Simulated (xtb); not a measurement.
## Geometry relaxation of C3H9BSi (part 1 of 3)

C3H9BSi, computed with GFN2-xTB (xtb 6.7.1).

The geometry comes from this level: GFN2-xTB.

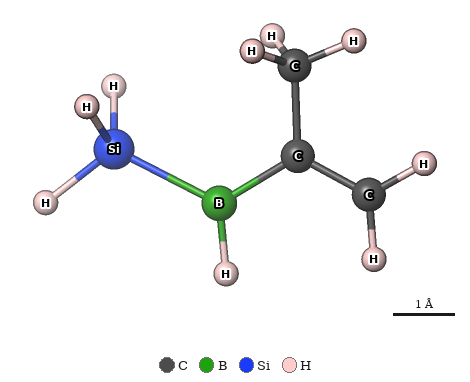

Figure 1. The structure as given in the input (ball-and-stick view, seen at a tilt). Bond lengths as drawn: B–C 1.55 Å, B–H 1.18 Å, B–Si 1.96 Å, C–C 1.34 to 1.51 Å, C–H 1.08 to 1.09 Å and H–Si 1.47 Å.

Input (input.xyz):
```
14
start
C     -0.644680     2.121760    -0.026920
C     -0.170610     0.873630     0.076810
C      0.966620     0.598860     1.024080
B     -0.775850    -0.282440    -0.765790
Si    -0.107920    -2.122830    -0.648360
H     -1.451960     2.366960    -0.697260
H     -0.241810     2.947820     0.542280
H      1.817680     0.191040     0.479660
H      0.666760    -0.145430     1.760590
H      1.284170     1.499780     1.546420
H     -1.660490     0.000770    -1.486000
H     -0.213220    -2.696640     0.705720
H      1.319050    -2.253390    -0.997310
H     -0.787730    -3.099880    -1.513930
```

File detailed.inp:
```
$chrg 0
$spin 0
$end
```

Machine: 1 thread of Intel Xeon @ 2.70GHz, 189 GiB of memory available, shared host.

Run as:
```bash
xtb input.xyz --opt vtight -I detailed.inp > xtb.out
```

Log:
```
* xtb version 6.7.1
   ID    Z sym.   atoms
    1    6 C      1-3
    2    5 B      4
    3   14 Si     5
    4    1 H      6-14

           -------------------------------------------------
          |                Calculation Setup                |
           -------------------------------------------------

          program call               : xtb input.xyz --opt vtight -I detailed.inp
          coordinate file            : input.xyz
          omp threads                :                     1

           -------------------------------------------------
          |                 G F N 2 - x T B                 |
           -------------------------------------------------

      * Hamiltonian:
        H0-scaling (s, p, d)           1.850000    2.230000    2.230000
        zeta-weighting                 0.500000
      * Dispersion:
        s8                             2.700000
        a1                             0.520000
        a2                             5.000000
        s9                             5.000000
      * Repulsion:
        kExp                           1.500000    1.000000
        rExp                           1.000000
      * Coulomb:
        alpha                          2.000000
        third order                    shell-resolved
        anisotropic                    true
        a3                             3.000000
        a5                             4.000000
        cn-shift                       1.200000
        cn-exp                         4.000000
        max-rad                        5.000000

          ...................................................
          :                      SETUP                      :
          :.................................................:
          :  # basis functions                  35          :
          :  # atomic orbitals                  34          :
          :  # shells                           20          :
          :  # electrons                        28          :
          :  max. iterations                   250          :
          :  Hamiltonian                  GFN2-xTB          :
          :  restarted?                      false          :
          :  GBSA solvation                  false          :
          :  PC potential                    false          :
          :  electronic temp.          300.0000000     K    :
          :  accuracy                    1.0000000          :
          :  -> integral cutoff          0.2500000E+02      :
          :  -> integral neglect         0.1000000E-07      :
          :  -> SCF convergence          0.1000000E-05 Eh   :
          :  -> wf. convergence          0.1000000E-03 e    :
          :  Broyden damping             0.4000000          :
          :  net charge                          0          :
          :  unpaired electrons                  0          :
          ...................................................

 iter      E             dE          RMSdq      gap      omega  full diag
   1    -13.9446329 -0.139446E+02  0.689E+00    2.89       0.0  T
   2    -14.0473612 -0.102728E+00  0.512E+00    2.08       1.0  T
   3    -14.0573867 -0.100254E-01  0.286E+00    2.09       1.0  T
   4    -14.0900080 -0.326214E-01  0.223E+00    2.13       1.0  T
   5    -14.1148046 -0.247965E-01  0.124E+00    2.14       1.0  T
   6    -14.1199746 -0.517008E-02  0.557E-01    2.26       1.0  T
   7    -14.1222436 -0.226900E-02  0.251E-01    2.20       1.0  T
   8    -14.1223593 -0.115709E-03  0.990E-02    2.21       1.0  T
   9    -14.1223694 -0.100647E-04  0.229E-02    2.22       1.2  T
  10    -14.1223713 -0.186915E-05  0.110E-02    2.22       2.4  T
  11    -14.1223722 -0.929651E-06  0.347E-03    2.22       7.7  T
  12    -14.1223724 -0.195676E-06  0.105E-03    2.22      25.6  T
  13    -14.1223724 -0.399830E-08  0.553E-04    2.22      48.4  T
  14    -14.1223724 -0.979455E-09  0.555E-05    2.22     481.8  T

   *** convergence criteria satisfied after 14 iterations ***

         #    Occupation            Energy/Eh            Energy/eV
      -------------------------------------------------------------
         1        2.0000           -0.6942285             -18.8909
       ...           ...                  ...                  ...
         8        2.0000           -0.4659810             -12.6800
         9        2.0000           -0.4446879             -12.1006
        10        2.0000           -0.4171605             -11.3515
        11        2.0000           -0.4123500             -11.2206
        12        2.0000           -0.4081267             -11.1057
        13        2.0000           -0.4049150             -11.0183
        14        2.0000           -0.3692935             -10.0490 (HOMO)
        15                         -0.2877945              -7.8313 (LUMO)
        16                         -0.1870790              -5.0907
        17                         -0.1636053              -4.4519
        18                         -0.1337817              -3.6404
        19                         -0.1324458              -3.6040
       ...                                ...                  ...
        34                          0.7469293              20.3250
      -------------------------------------------------------------
                  HL-Gap            0.0814990 Eh            2.2177 eV
             Fermi-level           -0.3285440 Eh           -8.9401 eV

 SCC (total)                   0 d,  0 h,  0 min,  0.014 sec
 SCC setup                      ...        0 min,  0.000 sec (  0.953%)
 Dispersion                     ...        0 min,  0.000 sec (  0.719%)
 classical contributions        ...        0 min,  0.000 sec (  0.208%)
 integral evaluation            ...        0 min,  0.002 sec ( 12.173%)
 iterations                     ...        0 min,  0.008 sec ( 56.047%)
 molecular gradient             ...        0 min,  0.004 sec ( 28.694%)
 printout                       ...        0 min,  0.000 sec (  1.095%)

         :::::::::::::::::::::::::::::::::::::::::::::::::::::
         ::                     SUMMARY                     ::
         :::::::::::::::::::::::::::::::::::::::::::::::::::::
         :: total energy             -13.912875348086 Eh    ::
         :: gradient norm              0.000999405291 Eh/a0 ::
         :: HOMO-LUMO gap              2.217700405543 eV    ::
         ::.................................................::
         :: SCC energy               -14.122357711437 Eh    ::
         :: -> isotropic ES            0.024785381868 Eh    ::
         :: -> anisotropic ES          0.005567817584 Eh    ::
         :: -> anisotropic XC          0.009201062374 Eh    ::
         :: -> dispersion             -0.008502428836 Eh    ::
         :: repulsion energy           0.209482363351 Eh    ::
         :: add. restraining           0.000000000000 Eh    ::
         :: total charge               0.000000000000 e     ::
         :::::::::::::::::::::::::::::::::::::::::::::::::::::

      -----------------------------------------------------------
     |                   =====================                   |
     |                        A N C O P T                        |
     |                   =====================                   |
     |               Approximate Normal Coordinate               |
     |                Rational Function Optimizer                |
      -----------------------------------------------------------
      -----------------------------------------------------------
     |                   =====================                   |
     |                        A N C O P T                        |
     |                   =====================                   |
     |               Approximate Normal Coordinate               |
     |                Rational Function Optimizer                |
      -----------------------------------------------------------

          ...................................................
          :                      SETUP                      :
          :.................................................:
          :   optimization level         verytight          :
          :   max. optcycles                   280          :
          :   ANC micro-cycles                  20          :
          :   degrees of freedom                36          :
          :.................................................:
          :   RF solver                   davidson          :
          :   write xtbopt.log                true          :
          :   linear?                        false          :
          :   energy convergence         0.1000000E-06 Eh   :
          :   grad. convergence          0.2000000E-03 Eh/α :
          :   maxmium RF displ.          1.0000000          :
          :   Hlow (freq-cutoff)         0.1000000E-01      :
          :   Hmax (freq-cutoff)         5.0000000          :
          :   S6 in model hess.         20.0000000          :
          ...................................................

generating ANC from exact Hessian ...
Using Lindh-Hessian (1995)
 Shifting diagonal of input Hessian by    9.5359290412295426E-003
 Lowest  eigenvalues of input Hessian
    0.000000    0.000000    0.000000    0.000000    0.000000    0.000000
    0.010000    0.010730    0.011877    0.016013    0.018076    0.019711
    0.020095    0.023195    0.025115    0.029613    0.030277    0.030800
 Highest eigenvalues
    0.867992    1.105530    1.143335    1.174222    1.434089    1.826808

........................................................................
.............................. CYCLE    1 ..............................
........................................................................

 iter      E             dE          RMSdq      gap      omega  full diag
   1    -14.1223724 -0.141224E+02  0.662E-05    2.22       0.0  T
   2    -14.1223724 -0.163016E-10  0.453E-05    2.22     589.9  T
   3    -14.1223724 -0.226557E-10  0.149E-05    2.22    1790.9  T
     SCC iter.                  ...        0 min,  0.002 sec
     gradient                   ...        0 min,  0.004 sec
 * total energy  :   -13.9128753 Eh     change       -0.1669775E-12 Eh
   gradient norm :     0.0009994 Eh/α   predicted     0.0000000E+00 (-100.00%)
   displ. norm   :     0.0286063 α      lambda       -0.1430375E-04
   maximum displ.:     0.0205506 α      in ANC's #9, #16, #3, ...

........................................................................
.............................. CYCLE    2 ..............................
........................................................................

 iter      E             dE          RMSdq      gap      omega  full diag
   1    -14.1224268 -0.141224E+02  0.546E-02    2.22       0.0  T
   2    -14.1224269 -0.640176E-07  0.333E-02    2.22       1.0  T
   3    -14.1224268  0.197118E-07  0.299E-03    2.22       9.0  T
   4    -14.1224269 -0.473592E-07  0.158E-03    2.22      17.0  T
   5    -14.1224269 -0.166981E-08  0.884E-04    2.22      30.2  T
   6    -14.1224269 -0.428902E-08  0.308E-04    2.22      86.7  T
     SCC iter.                  ...        0 min,  0.003 sec
     gradient                   ...        0 min,  0.004 sec
 * total energy  :   -13.9128678 Eh     change        0.7510499E-05 Eh
   gradient norm :     0.0016207 Eh/α   predicted    -0.7153720E-05 (-195.25%)
   displ. norm   :     0.0173764 α      lambda       -0.1617557E-04
   maximum displ.:     0.0122693 α      in ANC's #9, #16, #14, ...

........................................................................
.............................. CYCLE    3 ..............................
........................................................................

 iter      E             dE          RMSdq      gap      omega  full diag
   1    -14.1224770 -0.141225E+02  0.322E-02    2.22       0.0  T
   2    -14.1224771 -0.215809E-07  0.197E-02    2.22       1.4  T
   3    -14.1224771 -0.102047E-07  0.970E-04    2.22      27.6  T
   4    -14.1224771  0.516633E-08  0.812E-04    2.22      32.9  T
     SCC iter.                  ...        0 min,  0.003 sec
     gradient                   ...        0 min,  0.004 sec
 * total energy  :   -13.9128798 Eh     change       -0.1199816E-04 Eh
   gradient norm :     0.0001830 Eh/α   predicted    -0.8088678E-05 ( -32.58%)
   displ. norm   :     0.0075665 α      lambda       -0.6811275E-06
   maximum displ.:     0.0046791 α      in ANC's #3, #14, #4, ...

........................................................................
.............................. CYCLE    4 ..............................
........................................................................

 iter      E             dE          RMSdq      gap      omega  full diag
   1    -14.1224528 -0.141225E+02  0.181E-02    2.22       0.0  T
   2    -14.1224528 -0.832967E-08  0.113E-02    2.22       2.4  T
   3    -14.1224528 -0.445467E-08  0.714E-04    2.22      37.4  T
   4    -14.1224528  0.795501E-09  0.469E-04    2.22      57.0  T
     SCC iter.                  ...        0 min,  0.003 sec
     gradient                   ...        0 min,  0.004 sec
 * total energy  :   -13.9128796 Eh     change        0.2065026E-06 Eh
   gradient norm :     0.0003127 Eh/α   predicted    -0.3411399E-06 (-265.20%)
   displ. norm   :     0.0042394 α      lambda       -0.7133212E-06
   maximum displ.:     0.0028789 α      in ANC's #14, #3, #9, ...

........................................................................
.............................. CYCLE    5 ..............................
........................................................................

 iter      E             dE          RMSdq      gap      omega  full diag
   1    -14.1224532 -0.141225E+02  0.113E-02    2.22       0.0  T
   2    -14.1224532 -0.374920E-08  0.710E-03    2.22       3.8  T
   3    -14.1224532  0.660896E-08  0.896E-04    2.22      29.8  T
   4    -14.1224532 -0.903806E-08  0.357E-04    2.22      74.8  T
     SCC iter.                  ...        0 min,  0.003 sec
     gradient                   ...        0 min,  0.004 sec
 * total energy  :   -13.9128802 Eh     change       -0.5636008E-06 Eh
   gradient norm :     0.0000732 Eh/α   predicted    -0.3576082E-06 ( -36.55%)
   displ. norm   :     0.0031457 α      lambda       -0.8280553E-07
   maximum displ.:     0.0027483 α      in ANC's #3, #6, #9, ...

........................................................................
.............................. CYCLE    6 ..............................
........................................................................

 iter      E             dE          RMSdq      gap      omega  full diag
   1    -14.1224638 -0.141225E+02  0.288E-03    2.22       0.0  T
   2    -14.1224638 -0.312779E-09  0.175E-03    2.22      15.3  T
   3    -14.1224638  0.673991E-09  0.317E-04    2.22      84.3  T
   4    -14.1224638 -0.684427E-09  0.177E-04    2.22     151.2  T
     SCC iter.                  ...        0 min,  0.003 sec
     gradient                   ...        0 min,  0.004 sec
 * total energy  :   -13.9128802 Eh     change       -0.5183414E-07 Eh
   gradient norm :     0.0000614 Eh/α   predicted    -0.4052611E-07 ( -21.82%)
   displ. norm   :     0.0020912 α      lambda       -0.3224130E-07
   maximum displ.:     0.0018401 α      in ANC's #3, #5, #4, ...

   *** GEOMETRY OPTIMIZATION CONVERGED AFTER 6 ITERATIONS ***

------------------------------------------------------------------------
 total energy gain   :        -0.0000049 Eh       -0.0031 kcal/mol
 total RMSD          :         0.0060887 a0        0.0032 Å
 total power (kW/mol):        -0.0021427 (step)   -0.2272 (real)
------------------------------------------------------------------------

 ANCopt (total)                0 d,  0 h,  0 min,  0.057 sec
 optimizer setup                ...        0 min,  0.000 sec (  0.220%)
 model hessian                  ...        0 min,  0.002 sec (  3.801%)
 ANC generation                 ...        0 min,  0.000 sec (  0.702%)
 coordinate transformation      ...        0 min,  0.000 sec (  0.154%)
 single point calculation       ...        0 min,  0.051 sec ( 89.725%)
 optimization log               ...        0 min,  0.001 sec (  1.103%)
 hessian update                 ...        0 min,  0.000 sec (  0.126%)
 rational function              ...        0 min,  0.001 sec (  1.827%)

================
 final structure:
================
```

Run time: the xtb run behind this (14 atoms in its input) needed 0.13 s of wall time on one thread of Intel Xeon at 2.7 GHz. The machine was shared, so the time is rough.
